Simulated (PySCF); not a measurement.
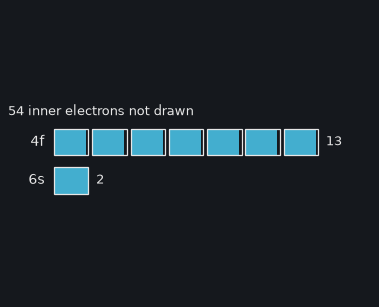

Fig. 1: The outer shells of the nominal configuration: a box for each of the 2l + 1 orbitals, shaded by the share of the shell that is filled, with the electron count at the right.

# Atomic calculation for Tm

Tm, configuration 1s2 2s2 2p6 3s2 3p6 3d10 4s2 4p6 4d10 4f13 5s2 5p6 6s2, multiplicity 2. Computed at this level: unrestricted HSE06, cc-pVDZ-X2C, spin-free X2C-1e, Gaussian nucleus (PySCF).

The input:
```python
from pyscf import gto, scf, dft, mp, cc
import basis_set_exchange as bse
mol = gto.M(atom="Tm 0 0 0", charge=0, spin=1, symmetry="D2h",
            basis=gto.basis.parse(bse.get_basis("cc-pVDZ-X2C", elements=["Tm"], fmt="nwchem", header=False)),
            nucmod="G")
mf = dft.UKS(mol, xc="HSE06").sfx2c1e()
mf.irrep_nelec = {'Ag': (10, 10), 'B1g': (2, 2), 'B2g': (2, 2), 'B3g': (2, 2), 'Au': (1, 1), 'B1u': (6, 6), 'B2u': (6, 6), 'B3u': (6, 5)}
mf.kernel()
```

The script is an equivalent of what the driver set up; the driver started from orbitals of its own, so the log can be shorter than this script's would be, and it computed the properties (radii, ⟨L²⟩, response) afterwards. It held the occupations shell by shell, which the script's counts by irreducible representation don't always enforce.

Hardware: 1 CPU thread, shared host.

Launched within a batch (the task file carries these settings):
```bash
OMP_NUM_THREADS=1 python <driver script> TASK.json OUT
```

Output (extracts):
```
damping factor = 0
level_shift factor = 0
DIIS = <class 'pyscf.scf.diis.CDIIS'>
diis_start_cycle = 1
diis_space = 10
diis_damp = 0
SCF conv_tol = 1e-09
SCF conv_tol_grad = None
number electrons alpha = 35  beta = 34
XC functionals = HSE06
    J. Heyd, G. E. Scuseria, and M. Ernzerhof.,  J. Chem. Phys. 118, 8207 (2003)
    J. Heyd, G. E. Scuseria, and M. Ernzerhof.,  J. Chem. Phys. 124, 219906 (2006)
    A. V. Krukau, O. A. Vydrov, A. F. Izmaylov, and G. E. Scuseria.,  J. Chem. Phys. 125, 224106 (2006)
cycle= 1 E= -13566.6024489775  delta_E= 0.0115  |g|= 0.612  |ddm|= 0.687
cycle= 2 E= -13566.4281447121  delta_E= 0.174  |g|= 1.43  |ddm|= 0.631
cycle= 3 E= -13566.6402593601  delta_E= -0.212  |g|= 0.00714  |ddm|= 0.413
cycle= 4 E= -13566.6402660771  delta_E= -6.72e-06  |g|= 0.0077  |ddm|= 0.0219
cycle= 5 E= -13566.6402744772  delta_E= -8.4e-06  |g|= 0.000968  |ddm|= 0.00723
cycle= 6 E= -13566.6402746674  delta_E= -1.9e-07  |g|= 9.61e-05  |ddm|= 0.00149
cycle= 7 E= -13566.6402746896  delta_E= -2.22e-08  |g|= 4.6e-05  |ddm|= 0.00102
cycle= 8 E= -13566.6402746912  delta_E= -1.56e-09  |g|= 5.19e-06  |ddm|= 0.000178
cycle= 9 E= -13566.6402746913  delta_E= -1.38e-10  |g|= 1.3e-06  |ddm|= 6.22e-05
converged SCF energy = -13566.6402746913  <S^2> = 0.75086111  2S+1 = 2.0008609
```

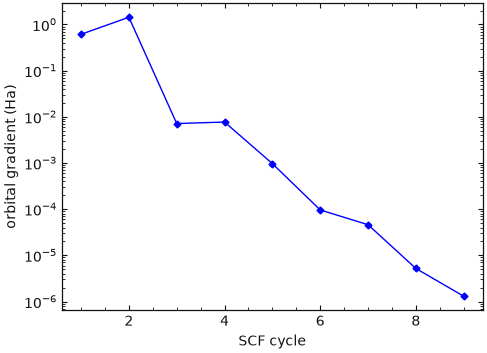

Fig. 2: Convergence: orbital gradient against the SCF cycle. The residual comes down, with one marked jump up, by a factor of about 2, at step 2. It goes from 0.61 to 1.3×10⁻⁶ in 9 steps.

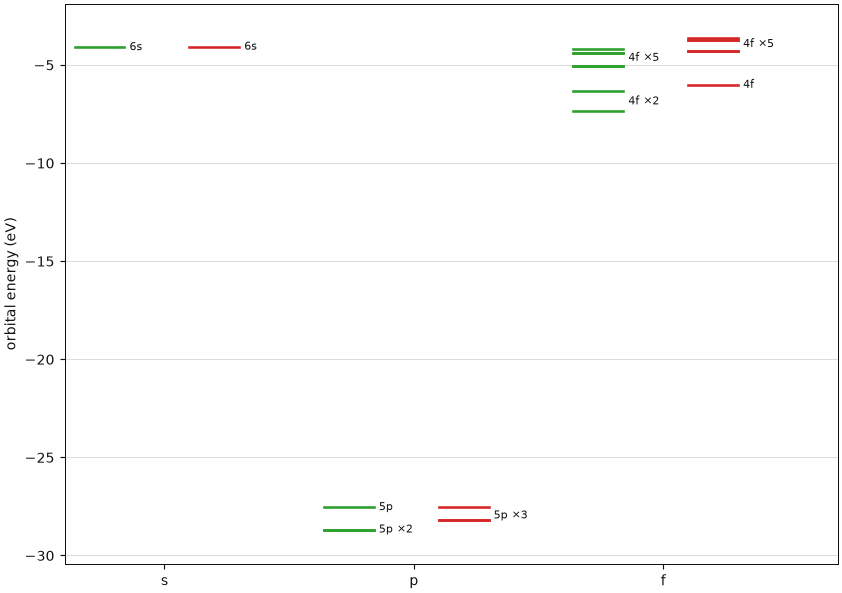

Fig. 3: Orbital energies of the mean field, from the top down to −28.7 eV, by angular momentum, α spin at the left of each column and β at the right; ×n counts the orbitals under one label. The highest filled orbital is 4f β at −3.64 eV, the lowest empty one p α at −1.03 eV.

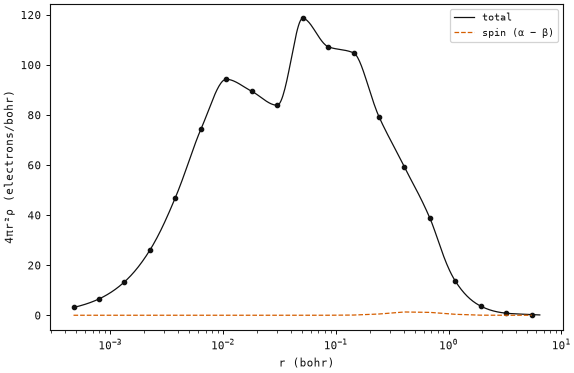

Fig. 4: Spherically averaged radial density 4πr²ρ of the mean field and its spin part; markers are the stored points, which are sparse, and the line is a monotone interpolation between them. The largest stored value is 119 electrons/bohr at r = 0.051 bohr. Root-mean-square radii of the shells: 4p 0.563, 4d 0.617, 4f 0.942, 5s 1.32, 5p 1.58, 6s 4.28 bohr.

Summary:

```tsv
quantity	value
outcome	converged
total energy	−13566.6403 hartree
⟨S²⟩	0.751
⟨L²⟩	12.02
SCF iterations	9
CPU time	25 s (integrals apart)
```

Remarks:

Radii and densities are those of the two-component orbitals, without the picture-change correction, so the innermost s shells come out slightly too small (about 1 % for 1s near Z = 40, more for heavier atoms).
